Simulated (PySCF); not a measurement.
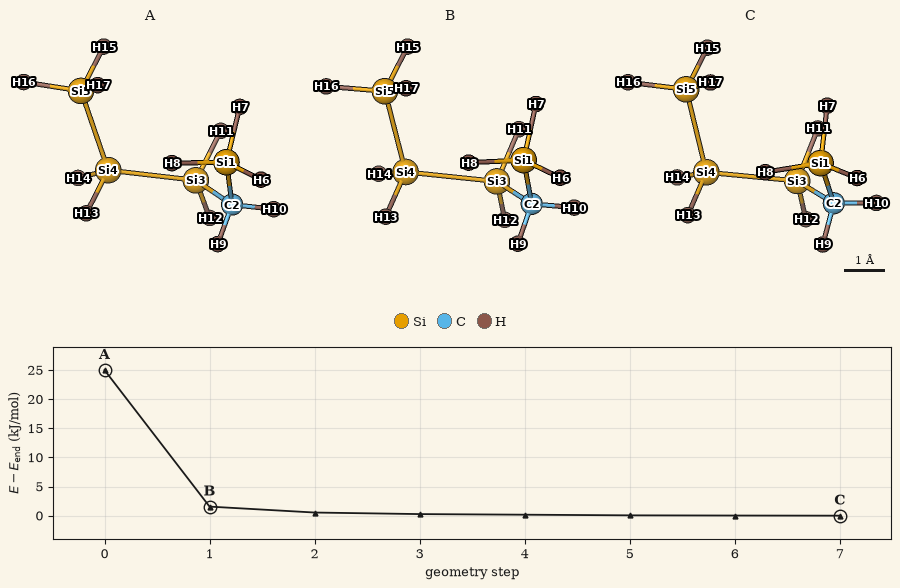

Frames of a relaxation of CH12Si4, marked on the history of the run. Style: ball-and-stick. Shown from a free direction.

The start comes from GFN2-xTB. Its atoms were then displaced at random by about 0.01 Å.

These are results of PySCF, PBE0-D3(BJ)/def2-SVP geometry optimisation, gas phase, not measurements. 

**What happens along the run?**

The largest move after the best rigid fit is that of H17, 0.33 Å. Largest moves by element: H 0.33 Å, Si 0.15 Å, C 0.06 Å. Some distances before and after: Si3–Si4 2.276 → 2.354 Å, Si1–H6 1.444 → 1.495 Å, Si5–H15 1.455 → 1.496 Å, Si3–H11 1.460 → 1.498 Å. Bond angles that change, for instance: H13–Si4–H14 100.0° → 108.0°, Si4–Si3–H12 115.7° → 109.3°, Si3–Si4–Si5 117.4° → 111.3°. The energy falls by 25.0 kJ/mol in 7 geometry steps. From step 0 to 1: H17 moves most (0.23 Å), energy −23.4 kJ/mol. From step 1 to 7: H8 moves most (0.26 Å), energy −1.56 kJ/mol.

| step | E − E(0), kJ/mol |
| --- | --- |
| 0 | 0.00 |
| 1 | -23.45 |
| 2 | -24.46 |
| 3 | -24.73 |
| 4 | -24.84 |
| 5 | -24.95 |
| 6 | -24.98 |
| 7 | -25.00 |

The PBE0-D3(BJ)/def2-SVP geometry optimisation behind this (17 atoms in its input) took 3.3 min on one thread of Intel Xeon at 2.5 GHz, with a peak memory of 0.6 GiB. The host was shared with other jobs.
